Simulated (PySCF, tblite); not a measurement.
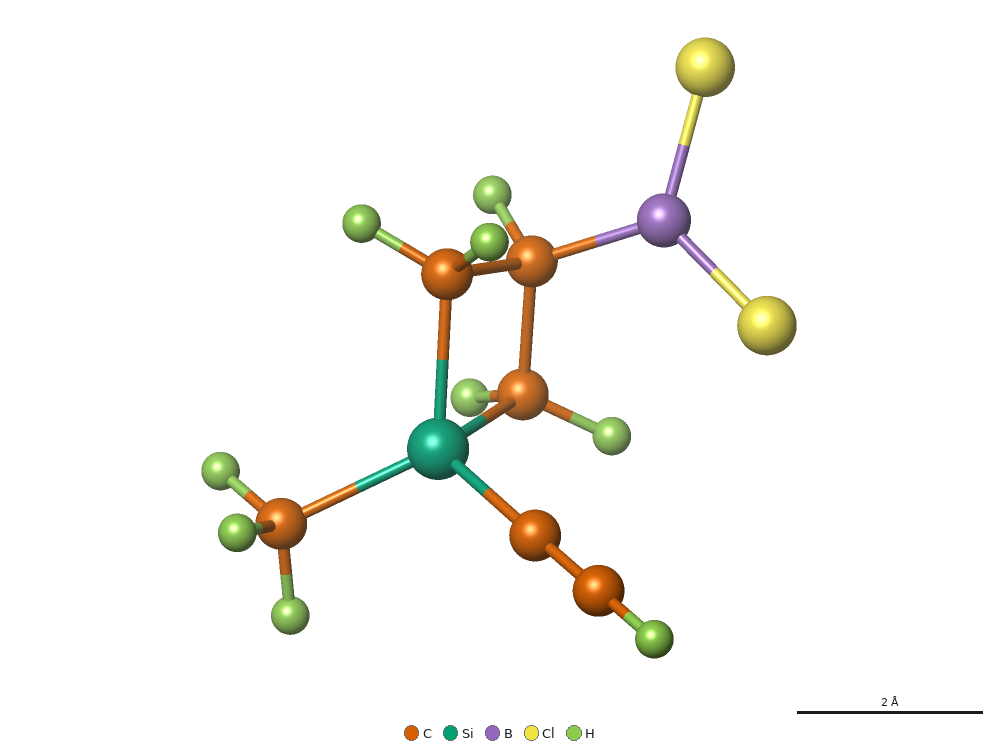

The picture shows a molecular structure as a ball-and-stick model. Every bond is drawn as one stick, whatever its order.

Computed geometry: GFN2-xTB optimisation. A GFN2-xTB frequency run at this geometry shows a minimum.

**Which formula does it have?**

C₆H₉BCl₂Si, 19 atoms: 6 carbon, 9 hydrogen, 1 boron, 2 chlorine and 1 silicon.

**Count the bonded pairs by element.**

9 C–H, 4 C–Si, 3 C–C, 2 B–Cl, 1 C–B.

**Name functional groups in it.**

Among them: alkyne.

**Does it have rings?**

Independent rings (smallest set): 1 of 4 members.

**Write the SMILES.**

C#C[Si@]1(C)C[C@H](B(Cl)Cl)C1

The parts below concern this one geometry. Atoms keep their numbers from picture to picture.

## Geometry

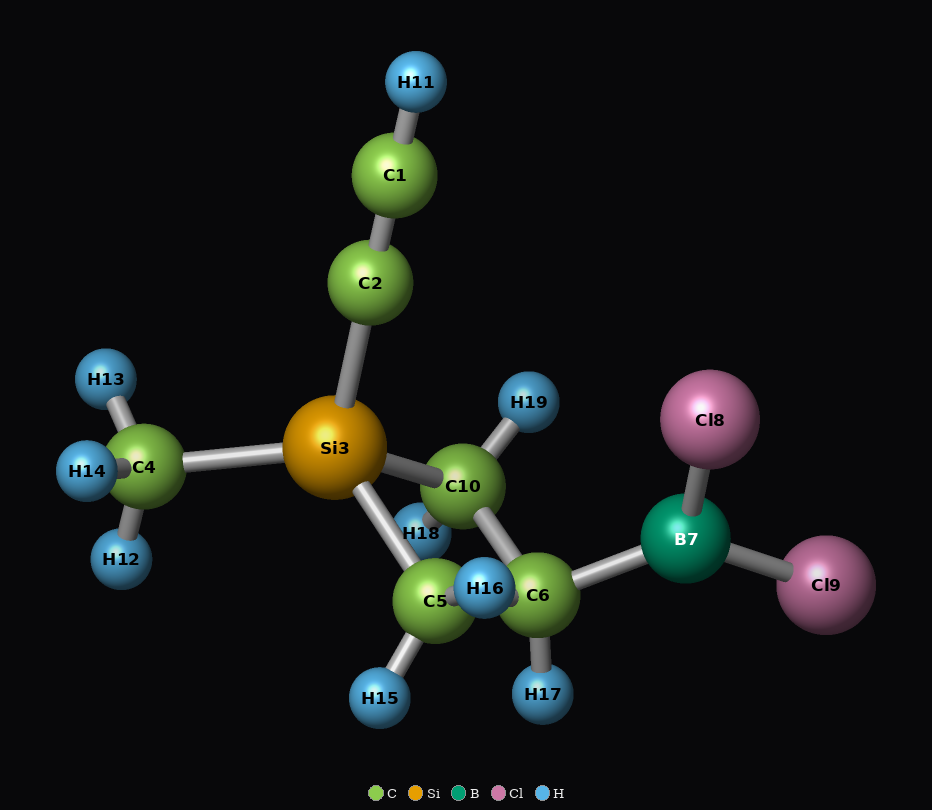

The atoms are numbered. A GFN2-xTB frequency run at this geometry shows a minimum.

List the bonds and their lengths. Leave out bonds to hydrogen.

```tsv
bond	length (Å)	order
C1–C2	1.203	triple
C2–Si3	1.852	single
Si3–C4	1.896	single
Si3–C5	1.911	single
Si3–C10	1.915	single
C5–C6	1.551	single
C6–B7	1.579	single
C6–C10	1.567	single
B7–Cl8	1.720	single
B7–Cl9	1.723	single
```

## Quadrupole coupling

A GFN2-xTB frequency run at this geometry shows a minimum. Electric field gradients from the ground-state density, PBE0/pcSseg-1 (PySCF 2.14.0), non-relativistic apart from any core potentials.

Give the largest field-gradient component, the quadrupole coupling constant and the asymmetry for 11B at B7 (Q = 40.59 mb), 35Cl at Cl8 (Q = −81.7 mb), 35Cl at Cl9 (Q = −81.7 mb), 2H at H11 (Q = 2.86 mb), 2H at H12 (Q = 2.86 mb).

| atom | V_zz (a.u.) | e²qQ/h (MHz) | η |
| --- | --- | --- | --- |
| B7 | 0.378 | 3.61 | 0.71 |
| Cl8 | 2.033 | −39.0 | 0.71 |
| Cl9 | 2.040 | −39.2 | 0.71 |
| H11 | 0.387 | 0.260 | 0.00 |
| H12 | 0.326 | 0.219 | 0.01 |

## NMR shielding

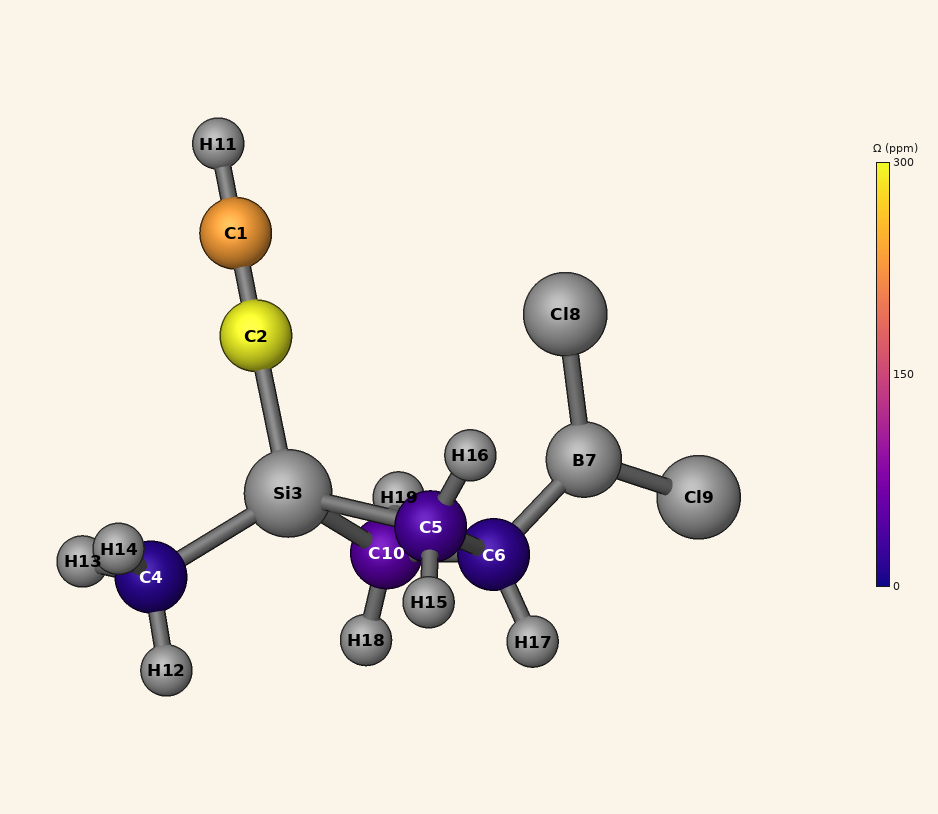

The C atoms are coloured by the span of their shielding tensor. A GFN2-xTB frequency run at this geometry shows a minimum. Properties computed with GIAO PBE0/pcSseg-1 NMR shielding, non-relativistic, gas phase (PySCF 2.14.0). Principal shieldings σ11 ≤ σ22 ≤ σ33, span Ω = σ33 − σ11, skew κ = 3(σiso − σ22)/Ω.

**Which C atom has the most anisotropic shielding?**

C2, with a span of 297 ppm.

Give the shielding tensors of the C atoms.

```json
{"atom": "C1", "σ11": "1.9", "σ22": "2.6", "σ33": "236.4", "σiso": "80.3", "Ω": "234.4", "κ": "0.99"}
{"atom": "C2", "σ11": "−6.3", "σ22": "2.4", "σ33": "290.2", "σiso": "95.4", "Ω": "296.5", "κ": "0.94"}
{"atom": "C4", "σ11": "178.4", "σ22": "182.5", "σ33": "193.6", "σiso": "184.9", "Ω": "15.1", "κ": "0.46"}
{"atom": "C5", "σ11": "149.6", "σ22": "161.7", "σ33": "186.4", "σiso": "165.9", "Ω": "36.8", "κ": "0.35"}
{"atom": "C6", "σ11": "145.6", "σ22": "160.0", "σ33": "166.5", "σiso": "157.4", "Ω": "20.8", "κ": "−0.38"}
{"atom": "C10", "σ11": "140.2", "σ22": "169.3", "σ33": "189.1", "σiso": "166.2", "Ω": "48.9", "κ": "−0.19"}
```

Shieldings and span in ppm.

## Electronic properties

A GFN2-xTB frequency run at this geometry shows a minimum. Method: PBE0/pcSseg-1, gas phase (PySCF 2.14.0).

Computed properties:

- dipole moment: 2.11 D
- HOMO energy (Kohn–Sham orbital): −7.75 eV
- LUMO energy (Kohn–Sham orbital): −1.08 eV
- HOMO–LUMO gap: 6.67 eV

The geometry is semi-empirical. Around B, Si such bond lengths and angles can be off by a tenth of an ångström or more and by several degrees, and values that hang on the shape move with them.

Wall-clock, with 19 atoms in the input: PBE0/pcSseg-1 NMR shielding in PySCF, 2.9 min, on one thread of Intel Xeon at 2.5 GHz. Time covers all that its run computed. The hosts were shared with other jobs, which can slow a run.
